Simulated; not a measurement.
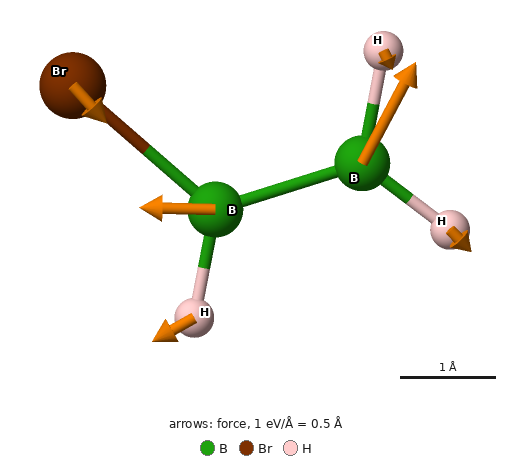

Starting geometry of B$_{2}$H$_{3}$Br with the computed forces as orange arrows. The picture is a ball-and-stick view, seen face on.

The run prepares the start of a later molecular dynamics calculation, from a guessed geometry.

All numbers below come from RKS BLYP-D4/def2-mTZVP.

Input file:
```yaml
crystal:
  periodic: [false, false, false]
  atoms:
    - { symbol: B, position_ang: [-0.2259, -0.0451, -0.8555] }
    - { symbol: B, position_ang: [0.3019, -0.2047, 0.67] }
    - { symbol: Br, position_ang: [-0.07, 1.1946, 2.048] }
    - { symbol: H, position_ang: [-0.8174, 0.9785, -1.1489] }
    - { symbol: H, position_ang: [-0.0688, -0.8325, -1.705] }
    - { symbol: H, position_ang: [0.9223, -1.1548, 0.9452] }
basis:
  gaussian: { orbitals: def2-mTZVP }
hamiltonian:
  xc: blyp
  dispersion: d4
relax:
  f_tol: 0.02
  max_steps: 40
scf:
  lower_state_search: "off"
```

Command:
```bash
dft run input.yaml --threads 1 --pin off --max-ram 2048MiB --backend cpu --events-out ev --progress --plain --runs-dir out
```

> Is this structure relaxed? If not, where do the atoms go?

It isn't relaxed: the largest force vector, on B1, is 2.44 eV/Å. The final displacements have little in common with the starting forces (cosine between the two patterns 0.07). After 11 accepted moves (13 points after the start) the energy has fallen by 62.7 kJ/mol. The largest force component goes from 1.7 to 0.0055 eV/Å. The line search rejected the trial steps at points 9, 12 of the run, counted from 0. H5 moves most after the best rigid fit: 1.09 Å. Largest moves by element: H 1.09 Å, Br 0.72 Å, B 0.16 Å. Near-neighbour distances that change, for instance: B2–Br3 1.999 → 1.955 Å, B1–H5 1.169 → 1.199 Å, B2–H6 1.168 → 1.191 Å, B1–B2 1.622 → 1.642 Å. Bond angles that change, for instance: B1–B2–H6 118.3° → 132.0°, B1–B2–Br3 121.3° → 112.3°, Br3–B2–H6 120.4° → 115.7°. Among other motions, groups turn about B1–B2 by about 90°. Cost: 20 s on 1 thread of Arm Neoverse V1, on a shared host, peak memory 0.1 GiB.
